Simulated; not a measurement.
# Layer-resolved density of states of alpha-Ga₂S₃ ferroelectric layer bilayer

The density of states of alpha-Ga₂S₃ ferroelectric layer bilayer, projected onto the atoms of each layer (PBE-D3(BJ), 24 × 24 k-points in the plane). Symbols along the top name the layers, the dashed line is the valence edge. The brightest or darkest 1 % of values share one colour.

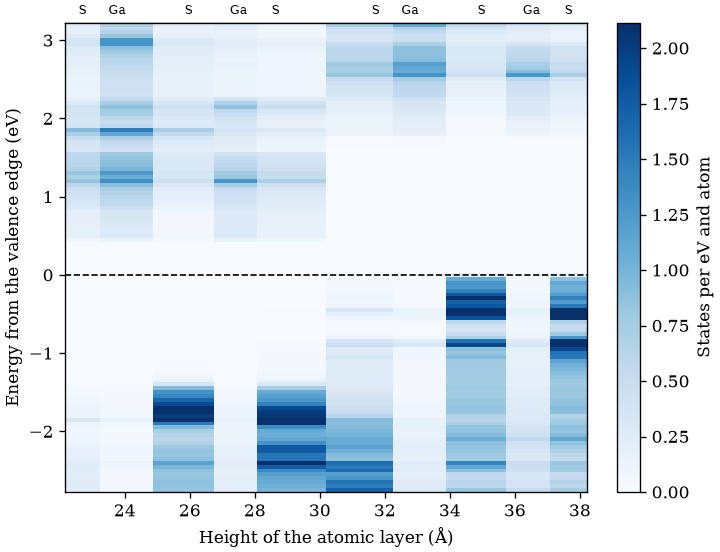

On this mesh of k-points the gap is 0.42 eV, and no layer has states in it. In the top 1 eV of the valence band the S layer at 37.7 Å has the most states per atom (1.83 per eV), in the lowest 1 eV of the conduction band the Ga layer at 23.8 Å (0.59). Whether such a sheet can be made isn't tested here.

Unless a measurement is named, the values are calculated.

The run (SCF, bands and DOS, PBE-D3(BJ), Ga2S3, 10 atoms, k-mesh 24×24×1, cutoff 420 eV) took 95 s on 4 threads of Intel Xeon Platinum 8488C (Sapphire Rapids), shared host.
